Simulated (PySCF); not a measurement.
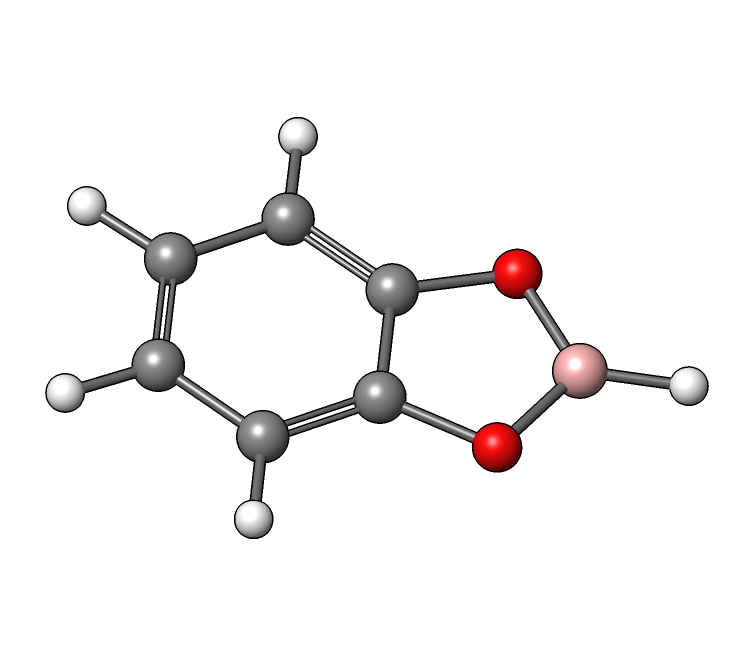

Ball-and-stick drawing of a structure. Double and triple bonds are drawn as two and three sticks. Colours: boron pink, oxygen red, carbon grey, hydrogen white.

Computed geometry: GFN2-xTB optimisation. No frequency run is at hand to confirm it as a minimum.

Question: What is the molecular formula?

Answer: C6H5BO2, 14 atoms: 6 carbon, 5 hydrogen, 1 boron and 2 oxygen.

Question: How many bonds of each kind are drawn?

Answer: 6 C–C, 4 C–H, 2 B–O, 2 C–O, 1 B–H.

Question: Which point group does it belong to?

Answer: C2v.

Question: How many sets of symmetry-equivalent atoms are there?

Answer: 8: 1 B, 2 O, 2 C, 2 C, 2 C, 1 H, 2 H, 2 H.

The parts below concern this one geometry. Atoms keep their numbers from picture to picture.

**Spin–spin coupling**

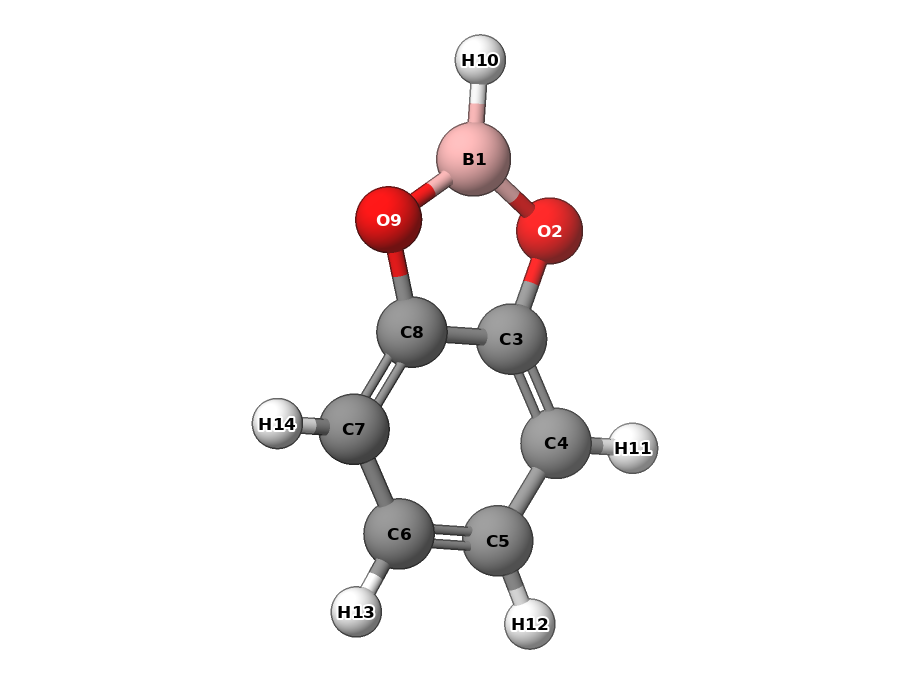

No frequency run is at hand to confirm it as a minimum. Method: B3LYP/pcJ-1 indirect spin-spin coupling, non-relativistic, gas phase (PySCF 2.14.0). Isotopes: 11B, 13C, 1H, 17O.

Give the spin–spin coupling constants of these pairs, with the number of bonds between them: B1/O9, B1/O2, B1/H10, B1/C7, B1/C4.

```json
{"pair": "B1, O9", "bonds apart": "1", "J (Hz)": "2.1"}
{"pair": "B1, O2", "bonds apart": "1", "J (Hz)": "2.1"}
{"pair": "B1, H10", "bonds apart": "1", "J (Hz)": "197.9"}
{"pair": "B1, C7", "bonds apart": "3", "J (Hz)": "3.8"}
{"pair": "B1, C4", "bonds apart": "3", "J (Hz)": "3.8"}
```

**Quadrupole coupling**

No frequency run is at hand to confirm it as a minimum. Electric field gradients from the ground-state density, B3LYP/pcJ-1 (PySCF 2.14.0), non-relativistic apart from any core potentials.

Give the largest field-gradient component, the quadrupole coupling constant and the asymmetry for 11B at B1 (Q = 40.59 mb), 17O at O2 (Q = −25.6 mb).

| atom | V_zz (a.u.) | e²qQ/h (MHz) | η |
| --- | --- | --- | --- |
| B1 | 0.301 | 2.87 | 0.77 |
| O2 | 1.327 | −7.98 | 0.23 |

**Electronic properties**

No frequency run is at hand to confirm it as a minimum. Level of theory: B3LYP/pcJ-1, gas phase (PySCF 2.14.0).

Question: What is the HOMO–LUMO gap?

Answer: 6.06 eV.

Question: Give the dipole moment at this level.

Answer: 1.31 D.

Question: Estimate the HOMO energy (Kohn–Sham orbital).

Answer: −6.79 eV.

The geometry is semi-empirical. Around B such bond lengths and angles can be off by a tenth of an ångström or more and by several degrees, and values that hang on the shape move with them.

Time and hardware: the B3LYP/pcJ-1 indirect spin-spin coupling run behind this (14 atoms in its input) needed 59 s of wall time on one thread (processor not recorded).
